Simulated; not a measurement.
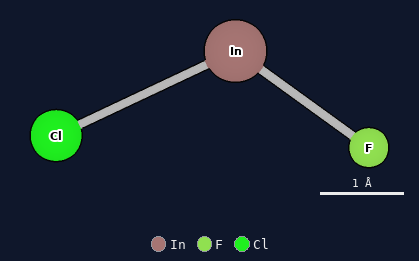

Figure 1. The structure as given in the input (ball-and-stick view, seen on its broad side). Sticks mark near contacts. Bond lengths as drawn: Cl–In 2.41 Å and F–In 1.98 Å.

## Run report: InClF, single-point calculation

InClF, multiplicity 2, computed with r2SCAN/def2-SVP, UKS, core potentials def2-SVP.

The geometry was optimised with B3LYP/def2-SVP.

Input
```yaml
crystal:
  periodic: [false, false, false]
  atoms:
    - {symbol: In, position_ang: [0.437119, -0.902812, -0.410946]}
    - {symbol: F, position_ang: [2.412488, -1.019075, -0.560208]}
    - {symbol: Cl, position_ang: [-0.881008, -2.778414, -1.149146]}
basis:
  gaussian:
    orbitals: def2-SVP
magnetization:
  spin_polarized: true
  initial_magnetization: 1
hamiltonian:
  xc: {name: r2SCAN}
```

Run on 1 thread of Arm Neoverse N1, 24 GiB of memory available, shared host.

Launch command:
```bash
dft run molecule.yaml --threads 1 --pin off --max-ram 3480MiB --events-out events.jsonl --progress --plain --runs-dir runs
```

Output
```
Functional definition: r2SCAN
  name "r2SCAN"
  parameter k0 = 0.174
  parameter k1 = 0.065
  parameter a1 = 4.9479
  exchange = r2scan_x(k0 = k0, k1 = k1, a1 = a1)
  correlation = r2scan_c
659 factors; their error is unknown
mean field evaluation 1: about -20405.1437 eV, gradient 3.0e1 eV
mean field evaluation 2: about -20305.5615 eV, gradient 1.5e2 eV
mean field evaluation 4: about -20407.8064 eV, gradient 1.3e1 eV
mean field evaluation 8: about -20408.7620 eV, gradient 1.2e-1 eV
mean field evaluation 16: about -20408.7368 eV, gradient 5.7e-5 eV
mean field -20408.73682241 eV, -750.0072446848 hartree, gradient 5.7e-5 eV, S^2 0.754422; 0 other end points of the search recorded, 0 dependent functions left out
reference -20408.73684026 eV, -750.0072453408 hartree; 24, 23 occupied and 34, 35 virtual orbitals, 659 factors
Total energy: -20408.73684026 eV, -750.0072453408 hartree
```

Summary

```csv
quantity,value
outcome,converged
total energy,−750.007245 hartree
basis functions,58
⟨S²⟩,0.754
SCF solution under orbital rotations,stable
wall time,8.1 s
peak memory,0.14 GiB
```
